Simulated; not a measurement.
## Vibrations at H_i in MgS (F-43m)

Aim: the vibrational modes that H_i brings to MgS (F-43m) at charge +1. Model: a cell of 54 host atoms with 1 H put in, relaxed beforehand.

Program: an electronic-structure code. Level of theory: plane-wave PAW DFT, PBEsol; finite-displacement force constants among the atoms nearest to a defect, the others at rest. Results are calculated unless marked as measured.

### Step 1. Starting point

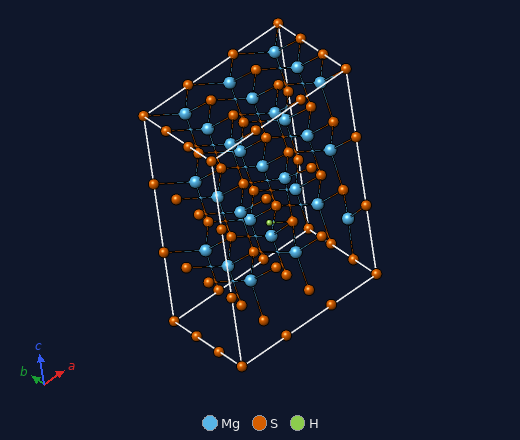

The starting structure, seen slightly off an axis (magnesium blue, sulfur orange, hydrogen green). Bonds to atoms that aren't drawn are left out. Some periodic images of atoms are drawn too.

The cell holds 55 atoms: 27 Mg, 27 S and 1 H. Its edges and angles: a = 11.989 Å, b = 11.989 Å, c = 11.989 Å, α = 60.0°, β = 60.0°, γ = 60.0°. It derives from MgS (space group F-43m). Nearest the centre at fractional (0.250, 0.250, 0.917): H55 at 2.27 Å, Mg7 at 2.46 Å, Mg25 at 2.50 Å, Mg19 at 2.51 Å, Mg29 at 2.51 Å, S24 at 2.60 Å, S2 at 2.81 Å, S12 at 2.81 Å. The cell carries charge +1.

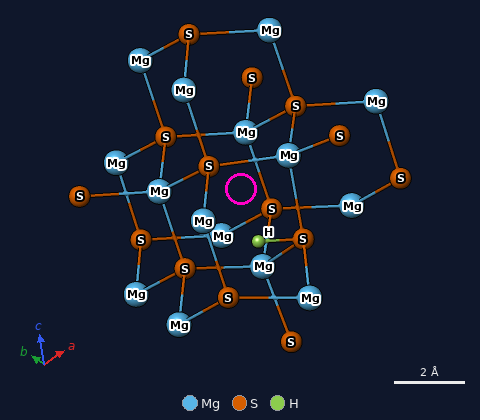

The atoms within 5 Å of the centre. A ring marks the centre wherever it is empty.

The cell's shortest repeat is 12.0 Å.

### Step 2. Vibrational modes, charge +1

Displacing only the atoms next to the defect is far cheaper than the whole cell and serves for modes that stay there; each atom costs up to six self-consistent solves.

The 5 atoms nearest to the defect's light atom are displaced in turn, the others stay at rest.

Contents of phon.qp1/input.yaml:

```yaml
crystal:
  lattice:
    - [0.0, 8.4772986, 8.4772986]
    - [8.4772986, 0.0, 8.4772986]
    - [8.4772986, 8.4772986, 0.0]
  atoms:
    - { symbol: Mg, position: [-0.00110461429, -9.222783e-05, 0.00357315923] }
    - { symbol: S, position: [0.08243364644, 0.08631705547, 0.08451303207] }
    - { symbol: Mg, position: [0.0004600567, 0.00281394202, 0.33348029396] }
    - { symbol: S, position: [0.08123429109, 0.08552938346, 0.41958654793] }
    - { symbol: Mg, position: [0.00046945332, 0.00281055302, 0.66918561817] }
    - { symbol: S, position: [0.08242242027, 0.08631542304, 0.75268944388] }
    - { symbol: Mg, position: [-0.00110474907, 0.33720075347, 0.00356845527] }
    - { symbol: S, position: [0.08368406493, 0.41895975648, 0.08534344202] }
    - { symbol: Mg, position: [9.104504e-05, 0.33604978572, 0.3349136304] }
    - { symbol: S, position: [0.0836927372, 0.41895330134, 0.41797288662] }
    - { symbol: Mg, position: [-0.00112196177, 0.33720050831, 0.66629768432] }
    - { symbol: S, position: [0.08240379474, 0.41814937853, 0.75269841462] }
    - { symbol: Mg, position: [9.226737e-05, 0.66853047903, 0.00242260407] }
    - { symbol: S, position: [0.08368316905, 0.75158596992, 0.08534319365] }
    - { symbol: Mg, position: [9.451717e-05, 0.66852245254, 0.33491518239] }
    - { symbol: S, position: [0.08122679114, 0.75322700656, 0.41959476907] }
    - { symbol: Mg, position: [0.00046320874, 0.6671008611, 0.66918980499] }
    - { symbol: S, position: [0.08122321585, 0.75322031055, 0.75190516909] }
    - { symbol: Mg, position: [0.32949553022, -0.00574607494, 0.0215723242] }
    - { symbol: S, position: [0.41771683715, 0.08626691145, 0.08624167874] }
    - { symbol: Mg, position: [0.3316220218, 0.00218576427, 0.33607949841] }
    - { symbol: S, position: [0.41771168539, 0.08627656286, 0.41572686684] }
    - { symbol: Mg, position: [0.3294842675, -0.00573864056, 0.66063402895] }
    - { symbol: S, position: [0.38068669463, 0.09750958326, 0.76387857102] }
    - { symbol: Mg, position: [0.3325834825, 0.33653344729, 0.00289909646] }
    - { symbol: S, position: [0.41724277646, 0.41865938545, 0.0850178779] }
    - { symbol: Mg, position: [0.33258836983, 0.33653221395, 0.33393014235] }
    - { symbol: S, position: [0.41770524954, 0.41985805943, 0.41574235808] }
    - { symbol: Mg, position: [0.32944965363, 0.35518972573, 0.66065311283] }
    - { symbol: S, position: [0.41770348151, 0.41986426805, 0.75264269409] }
    - { symbol: Mg, position: [0.33258337793, 0.66756417776, 0.00290041181] }
    - { symbol: S, position: [0.41771620173, 0.7493502056, 0.0862476826] }
    - { symbol: Mg, position: [0.33160935402, 0.6696885013, 0.33608752493] }
    - { symbol: S, position: [0.4153358384, 0.75262524359, 0.41898579855] }
    - { symbol: Mg, position: [0.33161232973, 0.66970129934, 0.66855335684] }
    - { symbol: S, position: [0.41770906426, 0.74934742041, 0.75264534799] }
    - { symbol: Mg, position: [0.66710622232, 4.259454e-05, 0.00536172399] }
    - { symbol: S, position: [0.75035129075, 0.08592864975, 0.08484927438] }
    - { symbol: Mg, position: [0.66709352741, 3.085857e-05, 0.33346862482] }
    - { symbol: S, position: [0.74856607575, 0.08772842546, 0.41555014742] }
    - { symbol: Mg, position: [0.71197957981, -0.01293879287, 0.65345447623] }
    - { symbol: S, position: [0.74857254283, 0.08771892712, 0.754107346] }
    - { symbol: Mg, position: [0.66645201065, 0.33558040868, 0.00196127592] }
    - { symbol: S, position: [0.75034887399, 0.41844186689, 0.08485606505] }
    - { symbol: Mg, position: [0.66708514084, 0.33897820362, 0.33347466361] }
    - { symbol: S, position: [0.75034545456, 0.41943642683, 0.41808640009] }
    - { symbol: Mg, position: [0.66708954948, 0.33897717496, 0.66641983178] }
    - { symbol: S, position: [0.75032679107, 0.41846001411, 0.75231532496] }
    - { symbol: Mg, position: [0.66710382267, 0.66706304477, 0.00536568635] }
    - { symbol: S, position: [0.75034209764, 0.75170901944, 0.08581558519] }
    - { symbol: Mg, position: [0.66565060986, 0.66918023831, 0.3355656935] }
    - { symbol: S, position: [0.75035041537, 0.75170327487, 0.41808403743] }
    - { symbol: Mg, position: [0.66709454797, 0.66707861633, 0.66641503078] }
    - { symbol: S, position: [0.7485686062, 0.74916366346, 0.75411380254] }
    - { symbol: H, position: [0.24082006603, 0.14401313174, 0.81065048051] }
  host:
    repeats: [3, 3, 3]
    atoms:
      - { symbol: Mg, position: [0.0, 0.0, 0.0] }
      - { symbol: S, position: [0.25, 0.25, 0.25] }
total_charge: 1
basis:
  ecutwfc: 700
  xc_grid: 2
hamiltonian:
  xc: pbesol
kpoints:
  mp_grid: { grid: [1, 1, 1] }
scf:
  occupations: { method: fermi_dirac, width: 0.01 }
  max_iter: 80
output: {}
checkpoint:
  read: "../qp1.relax_smeared.run"
  write: "../phon.qp1.run"
  compress: false
  write_wavefunctions: false
  write_every: 100000
phonons:
  supercell: [1, 1, 1]
  displaced_sites: [18, 22, 23, 28, 54]
```

On the command line:

```
$ dft run input.yaml --threads 4 --pin off --max-ram 7536MiB --backend cpu --events-out ev --progress --plain --runs-dir out
```

Numbers of over 12 decimals in the logs are rounded to 6 here.

The program printed:

```text
[... repeated set-up lines and file paths are left out, and long positions are rounded to six places ...]
Engine: dft, x86_64-unknown-linux-gnu
Pseudopotentials: kind: paw
Pseudopotential: Mg, paw, valence charge 10, recommended cutoff 420 eV (normal), Mg.paw
Pseudopotential: S, paw, valence charge 6, recommended cutoff 420 eV (normal), S.paw
Pseudopotential: H, paw, valence charge 1, recommended cutoff 420 eV (normal), H.paw
Functional definition: PBEsol
  exchange = pbesol_x
  correlation = pbesol_c
Crystal: 55 atoms, lattice volume = 1218.435 Å³
Basis set: ecut = 700 eV, 51253 PW (Γ), exchange–correlation on 216×216×216 points (8 copies of the dense FFT grid, shifted against one another)
Bands: 271, of which v1, the nominal top of the filled ones, is band 216 counted from 1 (215 counted from 0)
Symmetry: 1 space group operations
k-points: 1
Non-local potential: Mg, projectors of the file, l = 0: 3, l = 1: 2, l = 2: 1
Non-local potential: S, projectors of the file, l = 0: 2, l = 1: 2, l = 2: 2
Non-local potential: H, projectors of the file, l = 0: 2, l = 1: 1
PAW form: soft (Blöchl's): semilocal exchange-correlation on the pseudo side does not see the compensation charge
PAW frozen core: Mg, regenerated for the run's functional, and the local potential with it (the file was generated under x = pbe(κ = 0.804, μ = 0.219515), c = pbe(β = 0.066725))
PAW frozen core: S, regenerated for the run's functional, and the local potential with it (the file was generated under x = pbe(κ = 0.804, μ = 0.219515), c = pbe(β = 0.066725))
PAW one-centre angular grid: Mg, 110 points (default); XC on 64 Gauss nodes
PAW one-centre angular grid: S, 110 points (default); XC on 64 Gauss nodes
PAW one-centre angular grid: H, 110 points (default); XC on 64 Gauss nodes
Initial density: read from a saved state, or passed on in memory by an earlier SCF of this step, an earlier step, the calling program or the single point that the run made first
Initial wavefunctions: those read from a saved state, or passed on in memory by an earlier step or the calling program
Functional: x = pbesol(κ = 0.804, μ = 0.123457), c = pbesol(β = 0.046)
iter 1 solved again at ethr=1.89e-12 eV; its pass at ethr=3.10e-3 eV (dr2=8.18e-9 eV) is discarded
SCF iter   1: F=—  HF=-75610.492233 eV  |F-HF|=—  |Δ(HF+E_count)|=         —  Δρ=5.96e-7  dr2=8.19e-9  ethr=1.89e-12  ⟨swp⟩=2.0  Hψ=960  notcnv=0
preconditioner: auto → Resta (q_TF=auto, 2.295 Å⁻¹)  ε∞=3.6  [insulator: Δε(μ)=3.206 eV  Ē_g=9.718 eV  σ=0.010 eV  W_gap=1.00  n_scr=258 (ndim 8)  ℏωp=15.6 eV  f_vac=0.023  D(μ)=0.00/eV (n_scr^D=0)  ε∞_Penn≈3.6]
SCF iter   2: F=—  HF=-75610.492233 eV  |F-HF|=—  |Δ(HF+E_count)|=   1.15e-9  Δρ=3.28e-7  dr2=2.75e-9  ethr=1.89e-12  ⟨swp⟩=2.0  Hψ=363  notcnv=0
SCF iter   3: F=—  HF=-75610.492233 eV  |F-HF|=—  |Δ(HF+E_count)|=   1.72e-9  Δρ=1.11e-7  dr2=3.81e-10  ethr=1.00e-12  ⟨swp⟩=2.0  Hψ=339  notcnv=0
SCF iter   4: F=-75610.492233 eV  HF=-75610.492233 eV  |F-HF|=5.82e-11  |Δ(HF+E_count)|=  2.91e-10  Δρ=1.77e-8  dr2=4.25e-12  ethr=1.00e-12  ⟨swp⟩=4.0  Hψ=960  notcnv=0
SCF 1 converged in 4 iterations: F = -75610.492233 eV  dr2 = 4.25e-12
[...]
SCF 2 converged in 7 iterations: F = -75610.492203 eV  dr2 = 1.61e-12
[...]
SCF 3 converged in 3 iterations: F = -75610.492216 eV  dr2 = 5.62e-12
[...]
SCF 4 converged in 7 iterations: F = -75610.492215 eV  dr2 = 1.64e-12
[...]
SCF 5 converged in 4 iterations: F = -75610.492205 eV  dr2 = 7.84e-13
[...]
SCF 6 converged in 7 iterations: F = -75610.492216 eV  dr2 = 1.63e-12
[...]
SCF 7 converged in 4 iterations: F = -75610.492203 eV  dr2 = 8.66e-13
[...]
SCF 8 converged in 7 iterations: F = -75610.492212 eV  dr2 = 2.00e-12
[...]
SCF 9 converged in 4 iterations: F = -75610.492212 eV  dr2 = 9.31e-13
[...]
SCF 10 converged in 7 iterations: F = -75610.492213 eV  dr2 = 1.97e-12
[...]
SCF 11 converged in 4 iterations: F = -75610.492211 eV  dr2 = 8.08e-13
[...]
SCF 12 converged in 7 iterations: F = -75610.492214 eV  dr2 = 2.17e-12
[...]
SCF 13 converged in 4 iterations: F = -75610.492205 eV  dr2 = 8.45e-13
[...]
SCF 14 converged in 7 iterations: F = -75610.492208 eV  dr2 = 2.22e-12
[...]
SCF 27 converged in 4 iterations: F = -75610.492197 eV  dr2 = 1.34e-12
[...]
SCF 28 converged in 7 iterations: F = -75610.492196 eV  dr2 = 3.56e-12
[...]
SCF 29 converged in 4 iterations: F = -75610.492203 eV  dr2 = 1.50e-12
[...]
SCF 30 converged in 7 iterations: F = -75610.492195 eV  dr2 = 3.64e-12
[...]
SCF 31 converged in 4 iterations: F = -75610.492204 eV  dr2 = 1.23e-12
SCF converged after 4 iterations
Free energy (F): -75610.492233 eV
Harris-Foulkes:  -75610.492233 eV  (|F-HF|=5.82e-11)
Internal energy: -75610.492233 eV  (E = F + TS)
E sigma→0 (E₀):  -75610.492233 eV
Fermi energy:    4.812994 eV
--- Per-component energies (eV) ---
  E_band       = -9935.200128
  E_kinetic    = 4982.890517
  E_local      = -50881.453983  (includes V_loc(G=0)·N_el)
  E_nonlocal   = 3358.670357
  E_hartree    = 18428.058029
  E_xc         = -3395.258679
  E_vxc        = -3396.799792  (∫ρ·V_xc dr)
  E_paw        = -23366.529258  (= ΣΔE_a)
  E_vpaw       = -854.623267  (= ΣTr[D̂ρ^β])
  E_aug_tail   = -0.000018  (compensation charges beyond the density's cutoff)
  E_ewald      = -24740.131110
  E_core_change = 3.261912  (= ΣΔE_core)
  E_smearing   = -0.000000  (= −TS)
  E_closure    = -0.000000  (closes the sum)
  E_deformation_potential = 10.557443  (in the stress; not in F)
  Σ components = -75610.492233   (vs F -75610.492233, Δ=0.00e0)
--- Forces (eV/Å), atoms counted from 1 ---
  atom   1  Mg     0.00024433    -0.00015737    -0.00172614
  atom   2  S      0.00025055     0.00019329    -0.00068655
  [... 4 atoms left out ...]
  atom   7  Mg     0.00232076     0.00020366    -0.00060483
  [... 4 atoms left out ...]
  atom  12  S      0.00073087    -0.00095103     0.00023641
  [... 6 atoms left out ...]
  atom  19  Mg     0.00023149     0.00172241     0.00001913
  atom  20  S      0.00005611    -0.00076634     0.00083677
  [... 3 atoms left out ...]
  atom  24  S      0.00110930    -0.00129566    -0.00172919
  atom  25  Mg     0.00090333     0.00072411     0.00017876
  [... 3 atoms left out ...]
  atom  29  Mg    -0.00004512     0.00045274     0.00181833
  atom  30  S     -0.00052418    -0.00004868    -0.00093682
  [... 24 atoms left out ...]
  atom  55  H     -0.00251280     0.00197352     0.00246441
  max |Σ_I F_I| component: 5.57e-7 eV/Å
--- Band table (eV) ---
  k-point 0: bands = ["-70.8926", "-70.4436", "-70.4436", "-70.4432", [... 263 left out ...] "10.9461", "10.9795", "10.9796", "10.9893"]
--- Phonons: 30 displaced members + reference (amplitude 0.0025 Å, Σ member SCF iterations 164) ---
  symmetry images taken by strict's conditions (phonons.symmetry_images: auto; settled by no image being taken that strict refuses)
  force constants formed among 5 of 55 sites (Mg 18, Mg 22, S 23, Mg 28, H 54); the other 50 at rest. The modes move the named sites alone.
  the frequencies, the zero-point energy and the sums are of the block with the acoustic sum rule laid on its rows. Row sums over every site: 2.4e-4 eV/Å² at the most
  transpose residual: 5.5e-5 eV/Å²
  largest component of a force at the reference: 2.5e-3 eV/Å on a named site, 2.3e-3 eV/Å on a site at rest
  frequencies among the named sites at Γ of the cell (cm⁻¹): 125.77 132.34 132.36 247.48 247.96 260.41 260.53 260.97 297.18 307.67 310.14 310.18 376.24 376.56 2460.45
  unstable modes among the named sites: 0
  frequencies as built, with no sum rule (cm⁻¹): 125.77 132.34 132.35 247.47 247.94 260.40 260.53 260.97 297.18 307.67 310.14 310.18 376.22 376.54 2460.46
  zero-point energy: 0.378539 eV/cell   skipped modes (ω ≤ 0): 0
  not written: the harmonic force-constant file, the file of eigenvectors (these modes' are written with the force constants), the density of states and the dispersion, which are of every site
```

The job ended after 2.6 min (4 threads of Intel Xeon 6975P-C (Granite Rapids), shared host; peak memory 2.7 GiB).

In the SCF lines HF is the Harris–Foulkes energy and dr2 the Hartree energy of the density residual, in eV; the loop may stop once dr2 is under the threshold and the program's other checks hold. Hψ counts applications of the Hamiltonian.

Frequencies (cm⁻¹): 126, 132, 132, 247, 248, 260, 261, 261, 297, 308, 310, 310, 376, 377, 2460.

The highest modes, neighbours within 0.3 cm⁻¹ together, with the atoms that hold the largest share of the mass-weighted motion:

| mode (cm⁻¹) | modes | mostly on | share |
| --- | --- | --- | --- |
| 2460 | 1 | H55 | 0.97 |
| 377 | 1 | H55 | 0.65 |
| 376 | 1 | H55 | 0.65 |
| 310 | 2 | 3 Mg atoms | 0.98 |
| 308 | 1 | 3 Mg atoms | 1.00 |
| 297 | 1 | 3 Mg atoms | 1.00 |
| 261 | 1 | 3 Mg atoms | 0.98 |
| 260 | 2 | S24 and 3 Mg | 1.00 |
| 248 | 1 | 2 Mg atoms | 0.59 |
| 247 | 1 | 3 Mg atoms | 0.61 |

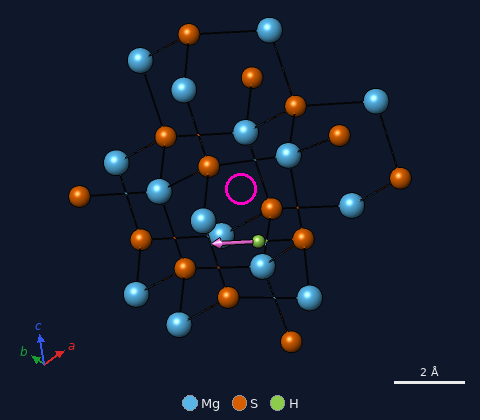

Displacements in the mode at 2460 cm⁻¹; arrows are exaggerated. A ring marks the centre wherever it is empty.

The same force constants with one atom's mass changed (harmonic; one of equivalent atoms and modes; a selection: the three modes with most weight on each atom were tried, and rows pass where the shift fits the atom's share). 0.113 u is the muon, whose zero-point motion makes the harmonic value poor.

| atom | mass (u) | new mass (u) | mode (cm⁻¹) | with the new mass (cm⁻¹) | old over new |
| --- | --- | --- | --- | --- | --- |
| H55 | 1.008 | 0.113 | 2460 | 7240 | 0.340 |
| H55 | 1.008 | 2.014 | 2460 | 1766 | 1.393 |
| H55 | 1.008 | 2.014 | 377 | 324 | 1.164 |
| H55 | 1.008 | 2.014 | 376 | 323 | 1.163 |
| H55 | 1.008 | 3.016 | 2460 | 1464 | 1.681 |
| Mg19 | 24.305 | 25.983 | 310 | 306 | 1.015 |
| Mg19 | 24.305 | 25.983 | 248 | 244 | 1.015 |
| S24 | 32.060 | 33.968 | 132 | 130 | 1.017 |
| S24 | 32.060 | 33.968 | 126 | 122 | 1.029 |

### Step 3. What came out

```yaml
atoms_displaced: 5
highest_modes: 2460, 377, 376, 310 (2 modes) cm⁻¹
highest_mode_lies_on: H55, share 0.97
```

**Reading.** The highest mode among the displaced atoms lies at 2460 cm⁻¹, with a share of 0.97 on H55. More than 3 % above the host's highest zone-centre mode (423 cm⁻¹, from a linear-response run of the host's unit cell, which may be at another functional or a lower cutoff, so it is good to some per cent) lie 2460 cm⁻¹ (H55). A mode above the host's spectrum can't spread into the crystal, and holding atoms can only lower the highest mode, so that one is local unless the host has higher modes off the zone centre. In the relaxed cell the nearest neighbours of H55 are S24 at 1.37 Å, Mg19 at 2.64 Å and Mg23 at 2.65 Å. Deuterium moves the 2460 cm⁻¹ mode to 1766 cm⁻¹, a ratio of 1.393 against √2 = 1.414 for a hydrogen on a fixed wall. These values are harmonic: anharmonicity lowers a free stretch of hydrogen by some per cent, and for hydrogen in a short hydrogen bond or a bridge it is much larger. Limits: harmonic modes at zero temperature, the far atoms held, one cell of 55 atoms sampled at the zone centre, and PBEsol's own bond lengths, which move frequencies by a few per cent.

[Logs are printed without paths, hosts, clocks, repeated set-up lines and the standing remarks that a program may print on its own settings, such as how far it seeks lower states.]

[Hosts, paths, dates, database ids (printed as entryN), source tags and the programs' standing remarks are cut or masked in the printed files.]

[For some hosts the program warned that the k-mesh of the response run may be too coarse for force constants and the static dielectric constant; such warnings are not shown here.]
